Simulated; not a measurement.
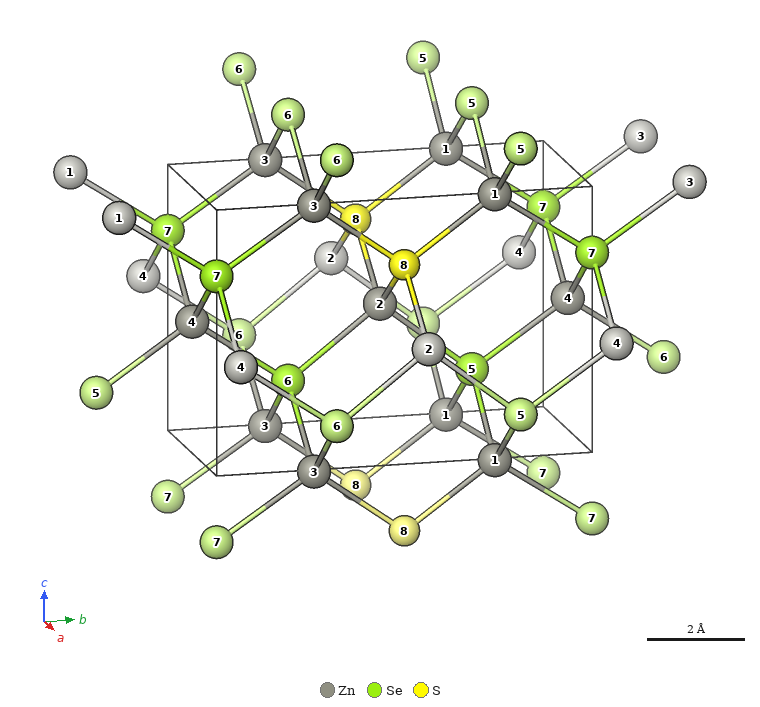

Fig. 1: The input geometry (ball-and-stick view of the cell of the calculation, seen slightly off an axis; neighbours outside the cell are drawn fainter; atoms are numbered from 1 in the order of the input). An atom can appear more than once, as a periodic image. Near neighbours in the periodic cell (some may lie outside the picture): Zn has 1 S at 2.37 Å and 3 Se at 2.47 to 2.49 Å; Zn has 2 S at 2.39 Å and 2 Se at 2.48 Å; Zn has 4 Se at 2.47 Å; Se has 4 Zn at 2.47 to 2.49 Å; S has 4 Zn at 2.37 to 2.39 Å.

# Run report: Zn$_{4}$Se$_{3}$S, geometry relaxation (part 1 of 2)

Zn$_{4}$Se$_{3}$S (8 atoms in the cell), computed with DFT, revPBE, plane waves, PAW, no spin polarisation.

The structure was made by a generator, so it may or may not be a known phase. Figures and captions count atoms from 1; the log counts them from 0 in places.

## The input
```yaml
crystal:
  lattice:
    - [4.0015399, 0.0, 0.0]
    - [0.0, 8.0088897, 0.0]
    - [0.0, 0.0, 5.6569268]
  atoms:
    - { symbol: Zn, position: [0.0, 0.740712, 0.993472] }
    - { symbol: Zn, position: [0.5, 0.5, 0.517693] }
    - { symbol: Zn, position: [0.0, 0.259288, 0.993472] }
    - { symbol: Zn, position: [0.5, 0.0, 0.494754] }
    - { symbol: Se, position: [0.5, 0.744827, 0.250123] }
    - { symbol: Se, position: [0.5, 0.255173, 0.250123] }
    - { symbol: Se, position: [0.0, 0.0, 0.750893] }
    - { symbol: S, position: [0.0, 0.5, 0.74947] }
kpoints:
  mp_grid: { grid: [8, 4, 6] }
hamiltonian:
  xc: revpbe
scf:
  occupations: { method: fixed }
  convergence: { dr2_threshold: 1.0e-08 }
output:
  forces: true
  eigenvalues: true
  stress: true
relax:
  adjacent_minimum: "off"
  f_tol: 0.001
  max_steps: 60
  cell: { stress_tol: 0.01 }
```

Run on 4 threads of Intel Xeon @ 2.90GHz (Ice Lake), 64 GiB of memory available, shared host.

Command:
```bash
dft run input.yaml --threads 4 --pin off --max-ram 8192MiB --backend cpu --events-out ev --progress --plain --runs-dir out
```

## What the program printed
```
Warning: relax.cell: scf.convergence.dr2_threshold = 1e-8 eV is looser than the 3.2e-11 eV advised for a relaxation that steers and ends on the stress (1e-10 eV for each atom of the cell: 8, times the square of relax.cell.stress_tol = 0.01 GPa over its default 0.05). What an SCF threshold leaves in a stress goes as its square root, and in the free energy as the threshold itself, and one threshold admits the most on a small cell: of the crystals measured, under no hybrid functional and no lock of the moments, on runs that ended without the residual-converged pass, on stresses that held no estimate of that error, the worst erred by over 100 MPa in a component at 1e-7 eV an atom and by under 5 at 1e-10. Set scf.convergence.dr2_threshold to 3.2e-11 eV or tighter. The threshold is an SCF's pass mark: one that does not reach it within its budget of iterations ends unconverged, or closes short of it on a stop that the run arms, and scf.convergence.dr2_threshold's page says what that costs each kind of run
Engine: dft, x86_64-unknown-linux-gnu
Pseudopotentials: kind: paw
Pseudopotential: Zn, paw, valence charge 12, recommended cutoff 420 eV (normal), Zn.paw
Pseudopotential: Se, paw, valence charge 16, recommended cutoff 420 eV (normal), Se.paw
Pseudopotential: S, paw, valence charge 6, recommended cutoff 420 eV (normal), S.paw
Functional definition: revPBE
  parameter kappa = 1.245
  parameter beta = 0.06672455060314922
  exchange = pbe_x(kappa = kappa, mu = beta*pi^2/3)
  correlation = pbe_c(beta = beta)
Crystal: 8 atoms, lattice volume = 181.293 Å³
Basis set: ecut = 420 eV, 3553 PW (Γ), exchange–correlation on 54×108×80 points (8 copies of the dense FFT grid, shifted against one another)
Bands: 62, of which v1, the nominal top of the filled ones, is band 51 counted from 1 (50 counted from 0)
Symmetry: 4 space group operations
Space group: Pmm2 (ITA 25), of the structure as read, at distance tolerance 5.7e-5 Å
k-points: 60 of 192 (time reversal used)
Non-local potential: Zn, projectors of the file, l = 0: 2, l = 1: 2, l = 2: 3, l = 3: 1
Non-local potential: Se, projectors of the file, l = 0: 2, l = 1: 2, l = 2: 3, l = 3: 1
Non-local potential: S, projectors of the file, l = 0: 2, l = 1: 2, l = 2: 2
PAW form: soft (Blöchl's): semilocal exchange-correlation on the pseudo side does not see the compensation charge
PAW frozen core: Zn, regenerated for the run's functional, and the local potential with it (the file was generated under x = pbe(κ = 0.804, μ = 0.2195149727645171), c = pbe(β = 0.06672455060314922))
PAW frozen core: Se, regenerated for the run's functional, and the local potential with it (the file was generated under x = pbe(κ = 0.804, μ = 0.2195149727645171), c = pbe(β = 0.06672455060314922))
PAW frozen core: S, regenerated for the run's functional, and the local potential with it (the file was generated under x = pbe(κ = 0.804, μ = 0.2195149727645171), c = pbe(β = 0.06672455060314922))
PAW one-centre angular grid: Zn, 590 points (default); XC on 64 Gauss nodes
PAW one-centre angular grid: Se, 590 points (default); XC on 64 Gauss nodes
PAW one-centre angular grid: S, 110 points (default); XC on 64 Gauss nodes
Initial density: superposition of atomic densities (neutral atoms: chi_scale 0, normalization atom), corrected by the library's trained network
Initial wavefunctions: pseudopotential atomic-orbital guess
Functional: x = revpbe(κ = 1.245, μ = 0.2195149727645171), c = pbe(β = 0.06672455060314922)
SCF iter   1: F=—  HF=-30622.190154 eV  |F-HF|=—  |Δ(HF+E_count)|=         —  Δρ=2.43e-3  dr2=4.98e-3  ethr=1.77e-3  ⟨swp⟩=5.1  Hψ=12972  notcnv=0  defer=505
preconditioner: auto → Resta (q_TF=auto, 2.479 Å⁻¹)  ε∞=5.6  [insulator: Δε(μ)=1.403 eV  Ē_g=10.953 eV  n_scr=44 (ndim 8)  ℏωp=23.4 eV  f_vac=0.106  ε∞_Penn≈5.6]
SCF iter   2: F=—  HF=-30622.188841 eV  |F-HF|=—  |Δ(HF+E_count)|=   1.31e-3  Δρ=7.44e-4  dr2=7.24e-4  ethr=4.88e-6  ⟨swp⟩=2.0  Hψ=7446  notcnv=0  defer=539
SCF iter   3: F=—  HF=-30622.188695 eV  |F-HF|=—  |Δ(HF+E_count)|=   1.46e-4  Δρ=5.60e-4  dr2=3.59e-4  ethr=7.10e-7  ⟨swp⟩=2.0  Hψ=5425  notcnv=0  defer=537
SCF iter   4: F=—  HF=-30622.188868 eV  |F-HF|=—  |Δ(HF+E_count)|=   1.73e-4  Δρ=1.26e-4  dr2=4.41e-5  ethr=3.52e-7  ⟨swp⟩=3.0  Hψ=6785  notcnv=0  defer=469
SCF iter   5: F=—  HF=-30622.188984 eV  |F-HF|=—  |Δ(HF+E_count)|=   1.17e-4  Δρ=5.46e-5  dr2=8.86e-6  ethr=4.33e-8  ⟨swp⟩=2.0  Hψ=6460  notcnv=0  defer=324
SCF iter   6: F=—  HF=-30622.188997 eV  |F-HF|=—  |Δ(HF+E_count)|=   1.32e-5  Δρ=1.92e-5  dr2=9.86e-7  ethr=8.69e-9  ⟨swp⟩=2.0  Hψ=6460  notcnv=0  defer=322
SCF iter   7: F=—  HF=-30622.188999 eV  |F-HF|=—  |Δ(HF+E_count)|=   1.74e-6  Δρ=7.37e-6  dr2=1.50e-7  ethr=9.67e-10  ⟨swp⟩=2.0  Hψ=6460  notcnv=0  defer=322
SCF iter   8: F=—  HF=-30622.188999 eV  |F-HF|=—  |Δ(HF+E_count)|=   3.88e-7  Δρ=5.95e-6  dr2=4.23e-8  ethr=1.47e-10  ⟨swp⟩=2.0  Hψ=6460  notcnv=0  defer=324
SCF iter   9: F=-30622.188999 eV  HF=-30622.188999 eV  |F-HF|=4.25e-9  |Δ(HF+E_count)|=   8.71e-9  Δρ=2.59e-6  dr2=7.84e-9  ethr=9.80e-12  ⟨swp⟩=10.1  Hψ=21965  notcnv=0
SCF 1 converged in 9 iterations: F = -30622.188999 eV  dr2 = 7.84e-9
  greatest PAW one-centre occupation: 1.000 electrons in one spin orbital (limit 2), on the Se atom at site 5 (counted from 0), in its partial waves of l = 2
relax step   1: F+E_penalty+E_count = -30622.18899943 eV  Δ(F+E_penalty+E_count) = +0.000e0 eV  max|allowed force component| = 5.827e-3 eV/Å  Δτ_max = 0.0000 Å  P = +1.621 GPa  Ω = 181.293 Å³  (9 SCF iters, accepted)
Crystal: 8 atoms, lattice volume = 185.083 Å³
Basis set: ecut = 420 eV, 3641 PW (Γ), exchange–correlation on 54×108×80 points (8 copies of the dense FFT grid, shifted against one another)
Initial density: handed on by an earlier stage of this run
Initial wavefunctions: those handed on with the density
iter 1 solved again at ethr=1.33e-6 eV; its pass at ethr=3.10e-3 eV (dr2=1.36e-3 eV) is discarded
SCF iter   1: F=—  HF=-30622.210996 eV  |F-HF|=—  |Δ(HF+E_count)|=         —  Δρ=7.34e-4  dr2=1.35e-3  ethr=1.33e-6  ⟨swp⟩=2.0  Hψ=14088  notcnv=0  defer=540
preconditioner: auto → Resta (q_TF=auto, 2.470 Å⁻¹)  ε∞=5.6  [insulator: Δε(μ)=1.330 eV  Ē_g=10.824 eV  n_scr=52 (ndim 8)  ℏωp=23.2 eV  f_vac=0.118  ε∞_Penn≈5.6]
SCF iter   2: F=—  HF=-30622.210808 eV  |F-HF|=—  |Δ(HF+E_count)|=   1.88e-4  Δρ=4.56e-4  dr2=4.23e-4  ethr=1.32e-6  ⟨swp⟩=2.1  Hψ=4042  notcnv=0  defer=538
SCF iter   3: F=—  HF=-30622.210865 eV  |F-HF|=—  |Δ(HF+E_count)|=   5.70e-5  Δρ=1.83e-4  dr2=7.58e-5  ethr=4.15e-7  ⟨swp⟩=2.0  Hψ=5408  notcnv=0  defer=534
SCF iter   4: F=—  HF=-30622.210953 eV  |F-HF|=—  |Δ(HF+E_count)|=   8.81e-5  Δρ=1.16e-4  dr2=2.33e-5  ethr=7.43e-8  ⟨swp⟩=2.0  Hψ=5317  notcnv=0  defer=323
SCF iter   5: F=—  HF=-30622.210970 eV  |F-HF|=—  |Δ(HF+E_count)|=   1.72e-5  Δρ=3.11e-5  dr2=2.85e-6  ethr=2.28e-8  ⟨swp⟩=2.0  Hψ=5548  notcnv=0  defer=323
SCF iter   6: F=—  HF=-30622.210978 eV  |F-HF|=—  |Δ(HF+E_count)|=   7.77e-6  Δρ=1.01e-5  dr2=2.67e-7  ethr=2.79e-9  ⟨swp⟩=2.0  Hψ=5668  notcnv=0  defer=323
SCF iter   7: F=—  HF=-30622.210979 eV  |F-HF|=—  |Δ(HF+E_count)|=   1.14e-6  Δρ=3.59e-6  dr2=3.19e-8  ethr=2.62e-10  ⟨swp⟩=2.0  Hψ=6457  notcnv=0  defer=323
SCF iter   8: F=-30622.210979 eV  HF=-30622.210979 eV  |F-HF|=1.21e-8  |Δ(HF+E_count)|=   8.23e-8  Δρ=1.18e-6  dr2=2.25e-9  ethr=9.80e-12  ⟨swp⟩=9.9  Hψ=19309  notcnv=0
SCF 2 converged in 8 iterations: F = -30622.210979 eV  dr2 = 2.25e-9
relax step   2: F+E_penalty+E_count = -30622.21097919 eV  Δ(F+E_penalty+E_count) = -2.198e-2 eV  max|allowed force component| = 3.610e-2 eV/Å  Δτ_max = 0.0035 Å  P = +0.398 GPa  Ω = 185.083 Å³  energy of the carried Pulay correction = -1.469e-3 eV  (8 SCF iters, accepted)
Crystal: 8 atoms, lattice volume = 186.357 Å³
Basis set: ecut = 420 eV, 3689 PW (Γ), exchange–correlation on 54×108×80 points (8 copies of the dense FFT grid, shifted against one another)
iter 1 solved again at ethr=3.03e-7 eV; its pass at ethr=3.10e-3 eV (dr2=3.09e-4 eV) is discarded
SCF iter   1: F=—  HF=-30622.212316 eV  |F-HF|=—  |Δ(HF+E_count)|=         —  Δρ=4.47e-4  dr2=2.40e-4  ethr=3.03e-7  ⟨swp⟩=2.0  Hψ=13694  notcnv=0  defer=529
preconditioner: auto → Resta (q_TF=auto, 2.468 Å⁻¹)  ε∞=5.6  [insulator: Δε(μ)=1.299 eV  Ē_g=10.801 eV  n_scr=52 (ndim 8)  ℏωp=23.1 eV  f_vac=0.118  ε∞_Penn≈5.6]
SCF iter   2: F=—  HF=-30622.212262 eV  |F-HF|=—  |Δ(HF+E_count)|=   5.46e-5  Δρ=2.37e-4  dr2=6.80e-5  ethr=2.35e-7  ⟨swp⟩=2.5  Hψ=5256  notcnv=0  defer=502
SCF iter   3: F=—  HF=-30622.212353 eV  |F-HF|=—  |Δ(HF+E_count)|=   9.16e-5  Δρ=8.01e-5  dr2=1.28e-5  ethr=6.67e-8  ⟨swp⟩=2.0  Hψ=5317  notcnv=0  defer=323
SCF iter   4: F=—  HF=-30622.212352 eV  |F-HF|=—  |Δ(HF+E_count)|=   1.27e-6  Δρ=4.22e-5  dr2=3.89e-6  ethr=1.25e-8  ⟨swp⟩=2.0  Hψ=5317  notcnv=0  defer=323
SCF iter   5: F=—  HF=-30622.212360 eV  |F-HF|=—  |Δ(HF+E_count)|=   7.91e-6  Δρ=1.05e-5  dr2=3.83e-7  ethr=3.82e-9  ⟨swp⟩=2.0  Hψ=5557  notcnv=0  defer=323
SCF iter   6: F=—  HF=-30622.212361 eV  |F-HF|=—  |Δ(HF+E_count)|=   8.18e-7  Δρ=3.91e-6  dr2=3.59e-8  ethr=3.75e-10  ⟨swp⟩=2.0  Hψ=5857  notcnv=0  defer=323
SCF iter   7: F=-30622.212361 eV  HF=-30622.212361 eV  |F-HF|=9.24e-9  |Δ(HF+E_count)|=   6.50e-8  Δρ=1.99e-6  dr2=5.63e-9  ethr=9.80e-12  ⟨swp⟩=10.0  Hψ=19875  notcnv=0
SCF 3 converged in 7 iterations: F = -30622.212361 eV  dr2 = 5.63e-9
relax step   3: F+E_penalty+E_count = -30622.21236074 eV  Δ(F+E_penalty+E_count) = -1.382e-3 eV  max|allowed force component| = 1.006e-2 eV/Å  Δτ_max = 0.0054 Å  P = +0.021 GPa  Ω = 186.357 Å³  energy of the carried Pulay correction = -1.957e-3 eV  (7 SCF iters, accepted)
Crystal: 8 atoms, lattice volume = 186.436 Å³
iter 1 solved again at ethr=7.15e-9 eV; its pass at ethr=3.10e-3 eV (dr2=7.30e-6 eV) is discarded
SCF iter   1: F=—  HF=-30622.212262 eV  |F-HF|=—  |Δ(HF+E_count)|=         —  Δρ=8.72e-5  dr2=6.90e-6  ethr=7.15e-9  ⟨swp⟩=2.0  Hψ=13560  notcnv=0  defer=324
preconditioner: auto → Resta (q_TF=auto, 2.467 Å⁻¹)  ε∞=5.6  [insulator: Δε(μ)=1.296 eV  Ē_g=10.801 eV  n_scr=52 (ndim 8)  ℏωp=23.1 eV  f_vac=0.117  ε∞_Penn≈5.6]
SCF iter   2: F=—  HF=-30622.212350 eV  |F-HF|=—  |Δ(HF+E_count)|=   8.78e-5  Δρ=4.24e-5  dr2=1.68e-6  ethr=6.76e-9  ⟨swp⟩=2.3  Hψ=5321  notcnv=0  defer=324
SCF iter   3: F=—  HF=-30622.212350 eV  |F-HF|=—  |Δ(HF+E_count)|=   3.58e-7  Δρ=7.05e-6  dr2=1.55e-7  ethr=1.65e-9  ⟨swp⟩=2.0  Hψ=5321  notcnv=0  defer=325
SCF iter   4: F=—  HF=-30622.212350 eV  |F-HF|=—  |Δ(HF+E_count)|=   4.01e-8  Δρ=7.00e-6  dr2=7.55e-8  ethr=1.52e-10  ⟨swp⟩=2.0  Hψ=5430  notcnv=0  defer=325
SCF iter   5: F=-30622.212350 eV  HF=-30622.212350 eV  |F-HF|=6.75e-9  |Δ(HF+E_count)|=   8.27e-9  Δρ=1.31e-6  dr2=5.25e-9  ethr=9.80e-12  ⟨swp⟩=7.1  Hψ=19892  notcnv=0
SCF 4 converged in 5 iterations: F = -30622.212350 eV  dr2 = 5.25e-9
  greatest PAW one-centre occupation: 1.000 electrons in one spin orbital (limit 2), on the Se atom at site 4 (counted from 0), in its partial waves of l = 2
relax step   4: F+E_penalty+E_count = -30622.21234995 eV  Δ(F+E_penalty+E_count) = +1.080e-5 eV  max|allowed force component| = 1.502e-3 eV/Å  Δτ_max = 0.0009 Å  P = -0.001 GPa  Ω = 186.436 Å³  energy of the carried Pulay correction = -1.987e-3 eV  (5 SCF iters, accepted)
Crystal: 8 atoms, lattice volume = 186.433 Å³
iter 1 solved again at ethr=1.11e-9 eV; its pass at ethr=3.10e-3 eV (dr2=1.14e-6 eV) is discarded
SCF iter   1: F=—  HF=-30622.212262 eV  |F-HF|=—  |Δ(HF+E_count)|=         —  Δρ=2.96e-5  dr2=1.13e-6  ethr=1.11e-9  ⟨swp⟩=2.0  Hψ=11120  notcnv=0  defer=319
SCF iter   2: F=—  HF=-30622.212352 eV  |F-HF|=—  |Δ(HF+E_count)|=   9.00e-5  Δρ=1.42e-5  dr2=2.20e-7  ethr=1.10e-9  ⟨swp⟩=2.4  Hψ=5175  notcnv=0  defer=319
SCF iter   3: F=—  HF=-30622.212352 eV  |F-HF|=—  |Δ(HF+E_count)|=   4.23e-8  Δρ=3.46e-6  dr2=1.90e-8  ethr=2.16e-10  ⟨swp⟩=2.0  Hψ=5317  notcnv=0  defer=319
SCF iter   4: F=-30622.212352 eV  HF=-30622.212352 eV  |F-HF|=1.63e-9  |Δ(HF+E_count)|=  9.97e-10  Δρ=1.77e-6  dr2=7.20e-9  ethr=9.80e-12  ⟨swp⟩=7.3  Hψ=17370  notcnv=0
SCF 5 converged in 4 iterations: F = -30622.212352 eV  dr2 = 7.20e-9
relax step   5: F+E_penalty+E_count = -30622.21235204 eV  Δ(F+E_penalty+E_count) = -2.091e-6 eV  max|allowed force component| = 4.202e-4 eV/Å  Δτ_max = 0.0004 Å  P = -0.000 GPa  Ω = 186.433 Å³  energy of the carried Pulay correction = -1.986e-3 eV  (4 SCF iters, accepted)
Basis set: ecut = 420 eV, 3689 PW (Γ), exchange–correlation on 54×120×80 points (8 copies of the dense FFT grid, shifted against one another)
Initial wavefunctions: pseudopotential atomic-orbital guess (no wavefunctions were taken with the density)
iter 1 solved again at ethr=5.39e-8 eV; its pass at ethr=3.10e-3 eV (dr2=5.50e-5 eV) is discarded
SCF iter   1: F=—  HF=-30622.183700 eV  |F-HF|=—  |Δ(HF+E_count)|=         —  Δρ=6.01e-4  dr2=3.43e-5  ethr=5.39e-8  ⟨swp⟩=3.0  Hψ=22614  notcnv=0  defer=535
preconditioner: auto → Resta (q_TF=auto, 2.467 Å⁻¹)  ε∞=5.6  [insulator: Δε(μ)=1.303 eV  Ē_g=10.817 eV  n_scr=52 (ndim 8)  ℏωp=23.1 eV  f_vac=0.117  ε∞_Penn≈5.6]
SCF iter   2: F=—  HF=-30622.206392 eV  |F-HF|=—  |Δ(HF+E_count)|=   2.27e-2  Δρ=3.05e-4  dr2=6.30e-6  ethr=3.36e-8  ⟨swp⟩=2.4  Hψ=5711  notcnv=0  defer=540
SCF iter   3: F=—  HF=-30622.213625 eV  |F-HF|=—  |Δ(HF+E_count)|=   7.23e-3  Δρ=9.16e-5  dr2=1.05e-6  ethr=6.18e-9  ⟨swp⟩=2.4  Hψ=5689  notcnv=0  defer=525
SCF iter   4: F=—  HF=-30622.214301 eV  |F-HF|=—  |Δ(HF+E_count)|=   6.76e-4  Δρ=2.81e-5  dr2=5.51e-7  ethr=1.03e-9  ⟨swp⟩=2.0  Hψ=5559  notcnv=0  defer=532
SCF iter   5: F=—  HF=-30622.214332 eV  |F-HF|=—  |Δ(HF+E_count)|=   3.14e-5  Δρ=8.49e-6  dr2=1.29e-7  ethr=5.40e-10  ⟨swp⟩=2.0  Hψ=5351  notcnv=0  defer=532
SCF iter   6: F=—  HF=-30622.214336 eV  |F-HF|=—  |Δ(HF+E_count)|=   3.40e-6  Δρ=3.30e-6  dr2=3.41e-8  ethr=1.26e-10  ⟨swp⟩=2.0  Hψ=5544  notcnv=0  defer=532
SCF iter   7: F=-30622.214336 eV  HF=-30622.214336 eV  |F-HF|=6.39e-9  |Δ(HF+E_count)|=   3.20e-7  Δρ=8.47e-7  dr2=1.59e-9  ethr=9.80e-12  ⟨swp⟩=10.9  Hψ=19422  notcnv=0
SCF 6 converged in 7 iterations: F = -30622.214336 eV  dr2 = 1.59e-9
relax step   6: F+E_penalty+E_count = -30622.21433607 eV  Δ(F+E_penalty+E_count) = -1.984e-3 eV  max|allowed force component| = 3.737e-4 eV/Å  Δτ_max = 0.0000 Å  P = -0.001 GPa  Ω = 186.433 Å³  stress off target by 1.09e-3 GPa  SCF on the basis re-selected at this cell (its energy is not comparable with the rows above)  (7 SCF iters)
```

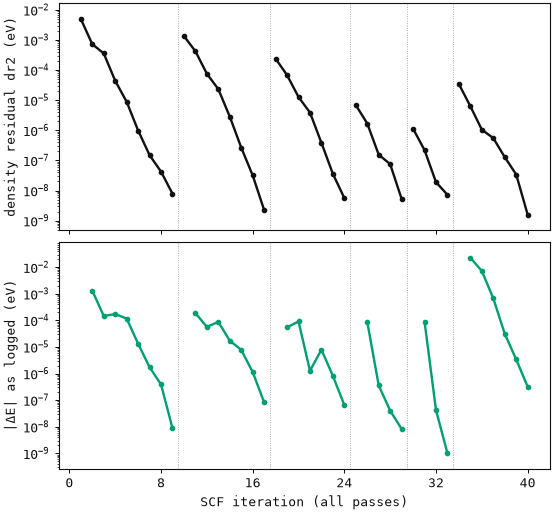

Fig. 2: Convergence of the self-consistent field: density residual dr2 and size of the energy change against the SCF iteration. The dotted lines part the SCF passes of the relaxation: geometry steps, rejected trials and re-solves on a re-selected basis. The 6 passes take 4 to 9 iterations each, 40 in all.

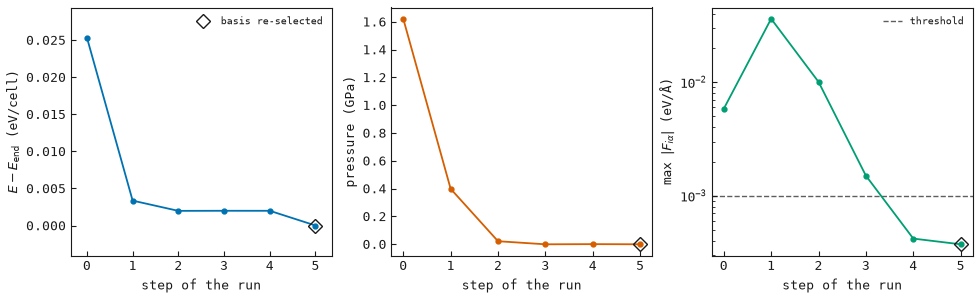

Fig. 3: Progress of the relaxation, step by step (the first geometry is step 0 here and step 1 in the log).

Cost: the run behind this (8 atoms in its input) took 80 s on 4 threads of Intel Xeon Platinum 8375C (Ice Lake). The machine was shared, and the program was a development build.
